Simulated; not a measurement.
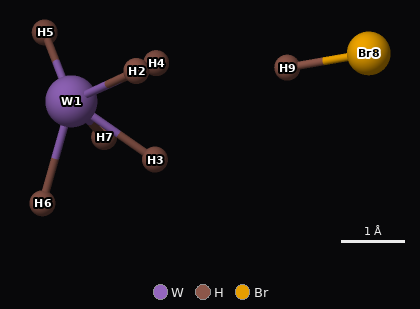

Fig. 1: The starting structure (ball-and-stick view, seen at a tilt; atoms are numbered from 1 in the order of the input). Sticks mark near contacts. Bond lengths as drawn: Br–H 1.41 Å and H–W 1.64 to 1.72 Å.

Nudged elastic band of WH₇Br (part 1 of 2)

System: WH₇Br.
Method: RHF/def2-SVP.

The run did not end well. It belongs to a series of runs on one base structure; here: band between the two ends.

Output
```
Engine: dft, aarch64-unknown-linux-gnu
Functional definition: HF
  exchange = exact_x
  correlation = 0
1070 factors; integrals over basis functions are off by at most 2.7e-4 eV
mean field evaluation 1: about -71900.1472 eV, gradient 2.4e1 eV
mean field evaluation 2: about -71900.2989 eV, gradient 2.4e1 eV
mean field evaluation 4: about -71902.0192 eV, gradient 4.3e0 eV
mean field evaluation 8: about -71902.0953 eV, gradient 1.6e-1 eV
mean field -71902.09565672 eV, -2642.3532783935 hartree, gradient 2.4e-5 eV, S^2 0.000000; 0 other end points of the search recorded, 0 dependent functions left out
the calculation of the forces begins
reference -71902.09565672 eV, -2642.3532783935 hartree; 28, 28 occupied and 71, 71 virtual orbitals, 1070 factors
1058 factors; integrals over basis functions are off by at most 6.6e-4 eV
mean field evaluation 16: about -71902.5368 eV, gradient 2.3e1 eV
mean field -71904.09090157 eV, -2642.4266022892 hartree, gradient 1.5e-5 eV, S^2 0.000000; 0 other end points of the search recorded, 0 dependent functions left out
[... from here on the field's lines of each further geometry are left out, up to the last ...]
NEB iter   1: max|band force component| = 8.313e0 eV/Å  barrier→ = 5.8758 eV  barrier← = 7.8710 eV  Δτ_max = 0.2000 Å  (948 SCF iters)
NEB iter   2: max|band force component| = 5.453e0 eV/Å  barrier→ = 4.4875 eV  barrier← = 6.4827 eV  Δτ_max = 0.2000 Å  (346 SCF iters)
NEB iter   3: max|band force component| = 2.471e0 eV/Å  barrier→ = 3.1008 eV  barrier← = 5.0961 eV  Δτ_max = 0.2000 Å  (308 SCF iters)
NEB iter   4: max|band force component| = 4.094e0 eV/Å  barrier→ = 1.8544 eV  barrier← = 3.8496 eV  Δτ_max = 0.1005 Å  (303 SCF iters)
NEB iter   5: max|band force component| = 2.513e0 eV/Å  barrier→ = 1.1782 eV  barrier← = 3.1734 eV  Δτ_max = 0.1001 Å  (287 SCF iters)
NEB iter   6: max|band force component| = 1.527e0 eV/Å  barrier→ = 1.1732 eV  barrier← = 3.1685 eV  Δτ_max = 0.2000 Å  (296 SCF iters)
NEB iter   7: max|band force component| = 8.655e-1 eV/Å  barrier→ = 1.0084 eV  barrier← = 3.0037 eV  Δτ_max = 0.2000 Å  (309 SCF iters)
NEB iter   8: max|band force component| = 1.110e0 eV/Å  barrier→ = 0.9353 eV  barrier← = 2.9306 eV  Δτ_max = 0.1009 Å  (294 SCF iters)
NEB iter   9: max|band force component| = 1.010e0 eV/Å  barrier→ = 0.7646 eV  barrier← = 2.7598 eV  Δτ_max = 0.0501 Å  (291 SCF iters)
NEB iter  10: max|band force component| = 5.959e-1 eV/Å  barrier→ = 0.6757 eV  barrier← = 2.6709 eV  Δτ_max = 0.0502 Å  (285 SCF iters)
NEB iter  11: max|band force component| = 5.231e-1 eV/Å  barrier→ = 0.5773 eV  barrier← = 2.5726 eV  CI = image 2  Δτ_max = 0.0507 Å  (292 SCF iters)
NEB iter  12: max|band force component| = 5.098e-1 eV/Å  barrier→ = 0.5685 eV  barrier← = 2.5637 eV  CI = image 2  Δτ_max = 0.1018 Å  (300 SCF iters)
NEB iter  13: max|band force component| = 3.820e-1 eV/Å  barrier→ = 0.5884 eV  barrier← = 2.5836 eV  CI = image 2  Δτ_max = 0.2000 Å  (290 SCF iters)
NEB iter  14: max|band force component| = 5.211e-1 eV/Å  barrier→ = 0.6022 eV  barrier← = 2.5974 eV  CI = image 2  Δτ_max = 0.0999 Å  (290 SCF iters)
NEB iter  15: max|band force component| = 3.201e-1 eV/Å  barrier→ = 0.6120 eV  barrier← = 2.6073 eV  CI = image 2  Δτ_max = 0.1001 Å  (286 SCF iters)
NEB iter  16: max|band force component| = 2.821e-1 eV/Å  barrier→ = 0.6193 eV  barrier← = 2.6146 eV  CI = image 2  Δτ_max = 0.1004 Å  (290 SCF iters)
NEB iter  17: max|band force component| = 2.311e-1 eV/Å  barrier→ = 0.6224 eV  barrier← = 2.6176 eV  CI = image 2  Δτ_max = 0.1002 Å  (293 SCF iters)
NEB iter  18: max|band force component| = 2.440e-1 eV/Å  barrier→ = 0.6233 eV  barrier← = 2.6186 eV  CI = image 2  Δτ_max = 0.1010 Å  (294 SCF iters)
NEB iter  19: max|band force component| = 1.814e0 eV/Å  barrier→ = 0.6930 eV  barrier← = 2.6882 eV  CI = image 3  Δτ_max = 0.1011 Å  (293 SCF iters)
NEB iter  20: max|band force component| = 1.447e0 eV/Å  barrier→ = 0.6632 eV  barrier← = 2.6584 eV  CI = image 3  Δτ_max = 0.2000 Å  (292 SCF iters)
NEB iter  21: max|band force component| = 1.198e0 eV/Å  barrier→ = 0.6322 eV  barrier← = 2.6274 eV  CI = image 2  Δτ_max = 0.2000 Å  (300 SCF iters)
NEB iter  22: max|band force component| = 7.540e-1 eV/Å  barrier→ = 0.6328 eV  barrier← = 2.6280 eV  CI = image 2  Δτ_max = 0.2000 Å  (302 SCF iters)
NEB iter  23: max|band force component| = 1.819e0 eV/Å  barrier→ = 1.2479 eV  barrier← = 3.2431 eV  CI = image 3  Δτ_max = 0.2000 Å  (297 SCF iters)
NEB iter  24: max|band force component| = 1.048e0 eV/Å  barrier→ = 0.9941 eV  barrier← = 2.9894 eV  CI = image 3  Δτ_max = 0.2000 Å  (300 SCF iters)
NEB iter  25: max|band force component| = 1.035e0 eV/Å  barrier→ = 0.6333 eV  barrier← = 2.6285 eV  CI = image 3  Δτ_max = 0.2000 Å  (301 SCF iters)
NEB iter  26: max|band force component| = 1.681e0 eV/Å  barrier→ = 0.4243 eV  barrier← = 2.4195 eV  CI = image 1  Δτ_max = 0.2000 Å  (291 SCF iters)
NEB iter  27: max|band force component| = 1.517e0 eV/Å  barrier→ = 0.4967 eV  barrier← = 2.4919 eV  CI = image 1  Δτ_max = 0.2000 Å  (302 SCF iters)
NEB iter  28: max|band force component| = 1.125e0 eV/Å  barrier→ = 0.3939 eV  barrier← = 2.3891 eV  CI = image 1  Δτ_max = 0.2000 Å  (302 SCF iters)
NEB iter  29: max|band force component| = 1.715e0 eV/Å  barrier→ = 0.4099 eV  barrier← = 2.4051 eV  CI = image 3  Δτ_max = 0.2000 Å  (295 SCF iters)
NEB iter  30: max|band force component| = 1.379e0 eV/Å  barrier→ = 0.1787 eV  barrier← = 2.1739 eV  CI = image 3  Δτ_max = 0.2000 Å  (293 SCF iters)
NEB iter  31: max|band force component| = 1.941e0 eV/Å  barrier→ = 0.4335 eV  barrier← = 2.4287 eV  CI = image 3  Δτ_max = 0.2000 Å  (280 SCF iters)
NEB iter  32: max|band force component| = 3.266e0 eV/Å  barrier→ = 0.7612 eV  barrier← = 2.7564 eV  CI = image 3  Δτ_max = 0.2000 Å  (290 SCF iters)
NEB iter  33: max|band force component| = 2.289e0 eV/Å  barrier→ = 0.7109 eV  barrier← = 2.7061 eV  CI = image 3  Δτ_max = 0.2000 Å  (289 SCF iters)
NEB iter  34: max|band force component| = 1.795e0 eV/Å  barrier→ = 0.5542 eV  barrier← = 2.5495 eV  CI = image 3  Δτ_max = 0.2000 Å  (294 SCF iters)
NEB iter  35: max|band force component| = 1.292e0 eV/Å  barrier→ = 0.5502 eV  barrier← = 2.5455 eV  CI = image 3  Δτ_max = 0.2000 Å  (290 SCF iters)
NEB iter  36: max|band force component| = 6.158e-1 eV/Å  barrier→ = 0.4283 eV  barrier← = 2.4236 eV  CI = image 3  Δτ_max = 0.2000 Å  (299 SCF iters)
NEB iter  37: max|band force component| = 1.157e0 eV/Å  barrier→ = 0.4174 eV  barrier← = 2.4126 eV  CI = image 3  Δτ_max = 0.1005 Å  (305 SCF iters)
NEB iter  38: max|band force component| = 1.413e0 eV/Å  barrier→ = 0.3816 eV  barrier← = 2.3769 eV  CI = image 3  Δτ_max = 0.0506 Å  (290 SCF iters)
NEB iter  39: max|band force component| = 1.257e0 eV/Å  barrier→ = 0.3702 eV  barrier← = 2.3654 eV  CI = image 3  Δτ_max = 0.0502 Å  (296 SCF iters)
NEB iter  40: max|band force component| = 1.054e0 eV/Å  barrier→ = 0.3296 eV  barrier← = 2.3248 eV  CI = image 3  Δτ_max = 0.1012 Å  (295 SCF iters)
NEB iter  41: max|band force component| = 8.743e-1 eV/Å  barrier→ = 0.2494 eV  barrier← = 2.2446 eV  CI = image 3  Δτ_max = 0.2000 Å  (303 SCF iters)
NEB iter  42: max|band force component| = 1.601e0 eV/Å  barrier→ = 0.0748 eV  barrier← = 2.0700 eV  CI = image 3  Δτ_max = 0.1010 Å  (303 SCF iters)
NEB iter  43: max|band force component| = 1.106e0 eV/Å  barrier→ = 0.0218 eV  barrier← = 2.0170 eV  CI = image 3  Δτ_max = 0.1005 Å  (282 SCF iters)
NEB iter  44: max|band force component| = 7.623e-1 eV/Å  barrier→ = 0.0008 eV  barrier← = 1.9960 eV  CI = image 3  Δτ_max = 0.2000 Å  (291 SCF iters)
NEB iter  45: max|band force component| = 8.208e-1 eV/Å  barrier→ = -0.0106 eV  barrier← = 1.9846 eV  CI = image 3  Δτ_max = 0.1946 Å  (307 SCF iters)
NEB iter  46: max|band force component| = 4.456e0 eV/Å  barrier→ = -0.0322 eV  barrier← = 1.9631 eV  CI = image 2  Δτ_max = 0.2000 Å  (288 SCF iters)
NEB iter  47: max|band force component| = 1.780e0 eV/Å  barrier→ = 0.0303 eV  barrier← = 2.0256 eV  CI = image 3  Δτ_max = 0.2000 Å  (299 SCF iters)
NEB iter  48: max|band force component| = 4.071e0 eV/Å  barrier→ = -0.0039 eV  barrier← = 1.9913 eV  CI = image 2  Δτ_max = 0.2000 Å  (289 SCF iters)
NEB iter  49: max|band force component| = 6.528e0 eV/Å  barrier→ = 0.0063 eV  barrier← = 2.0015 eV  CI = image 2  Δτ_max = 0.1010 Å  (306 SCF iters)
NEB iter  50: max|band force component| = 3.284e0 eV/Å  barrier→ = 0.0110 eV  barrier← = 2.0062 eV  CI = image 2  Δτ_max = 0.2000 Å  (293 SCF iters)
NEB iter  51: max|band force component| = 2.697e0 eV/Å  barrier→ = 0.1288 eV  barrier← = 2.1241 eV  CI = image 3  Δτ_max = 0.2000 Å  (297 SCF iters)
NEB iter  52: max|band force component| = 3.785e0 eV/Å  barrier→ = 0.0229 eV  barrier← = 2.0181 eV  CI = image 2  Δτ_max = 0.2000 Å  (293 SCF iters)
NEB iter  53: max|band force component| = 2.448e0 eV/Å  barrier→ = 0.0393 eV  barrier← = 2.0346 eV  CI = image 3  Δτ_max = 0.2000 Å  (280 SCF iters)
NEB iter  54: max|band force component| = 3.494e0 eV/Å  barrier→ = 0.0268 eV  barrier← = 2.0220 eV  CI = image 2  Δτ_max = 0.2000 Å  (265 SCF iters)
NEB iter  55: max|band force component| = 3.009e0 eV/Å  barrier→ = 0.0210 eV  barrier← = 2.0163 eV  CI = image 2  Δτ_max = 0.2000 Å  (277 SCF iters)
NEB iter  56: max|band force component| = 2.850e0 eV/Å  barrier→ = 0.0393 eV  barrier← = 2.0346 eV  CI = image 3  Δτ_max = 0.2000 Å  (272 SCF iters)
NEB iter  57: max|band force component| = 3.140e0 eV/Å  barrier→ = 0.0340 eV  barrier← = 2.0293 eV  CI = image 2  Δτ_max = 0.2000 Å  (288 SCF iters)
NEB iter  58: max|band force component| = 2.972e0 eV/Å  barrier→ = 0.0273 eV  barrier← = 2.0225 eV  CI = image 2  Δτ_max = 0.2000 Å  (292 SCF iters)
NEB iter  59: max|band force component| = 2.847e0 eV/Å  barrier→ = 0.0453 eV  barrier← = 2.0406 eV  CI = image 3  Δτ_max = 0.2000 Å  (293 SCF iters)
the calculation of the forces begins
reference -71904.08923930 eV, -2642.4265412022 hartree; 28, 28 occupied and 71, 71 virtual orbitals, 1058 factors
these checks for a lower state are left out or cut short: starts, cluster_reference, orbital_swaps, neighbouring_geometries, increment
1057 factors; integrals over basis functions are off by at most 6.5e-4 eV
mean field evaluation 3616: about -71904.0812 eV, gradient 5.6e-1 eV
mean field -71904.08319393 eV, -2642.4263190387 hartree, gradient 4.3e-5 eV, S^2 0.000000; 0 other end points of the search recorded, 0 dependent functions left out
the calculation of the forces begins
reference -71904.08319393 eV, -2642.4263190387 hartree; 28, 28 occupied and 71, 71 virtual orbitals, 1057 factors
NEB iter  60: max|band force component| = 2.947e0 eV/Å  barrier→ = 0.0390 eV  barrier← = 2.0343 eV  CI = image 2  Δτ_max = 0.1987 Å  (293 SCF iters)
```

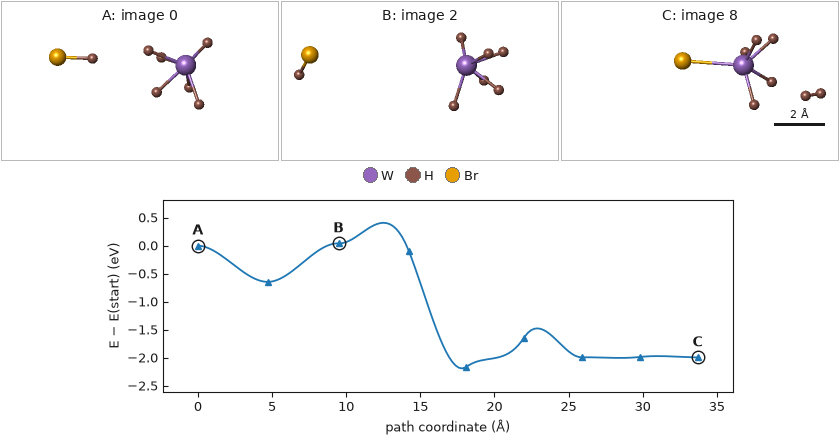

Fig. 2: Images of the last band (counted from 0; ball-and-stick, seen on its broad side) above the energy along the path; the line is a cubic interpolation that uses the forces. The highest image is number 2, 0.039 eV above the start and 2.034 eV above the end (the climbing image); the end lies 1.995 eV below the start. The path is 33.70 Å long. The band had not converged after 60 iterations.

The run behind this (9 atoms in its input) lasted 18 min of wall time on one thread of Arm Neoverse V1, with a peak memory of 0.25 GiB. The command was `dft run input.yaml --threads 1 --pin off --max-ram 2048MiB --backend cpu --events-out ev --progress --plain --runs-dir out`. The host was shared with other jobs. The program was a development build.
